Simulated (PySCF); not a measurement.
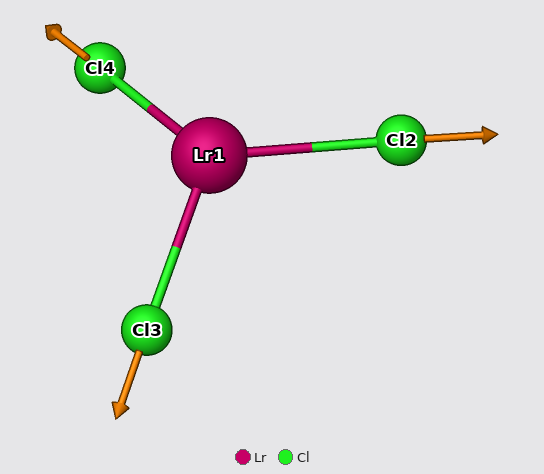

The arrows show one normal mode. The species is neutral and a spin singlet. Harmonic vibrations computed with RKS-based PBE, Lr Stuttgart RSC 1997 with ECP60, Cl def2-SVP; scalar-relativistic core potentials; density fitting (PySCF 2.14.0) at a stationary point of the same level.

Question: Describe the motion.

Answer: Mostly in-phase stretching of 3 Lr–Cl bonds.

Question: At what wavenumber does it lie?

Answer: 331 cm⁻¹, symmetry a1 in C3v, infrared intensity 2.3 km/mol; it is mode 4 of 6 counted from the lowest.

The search tried a few shapes and spins; others may lie lower.

Timing: the PySCF run behind this (4 atoms in its input) took 68 s of wall time on 4 threads (processor not recorded).
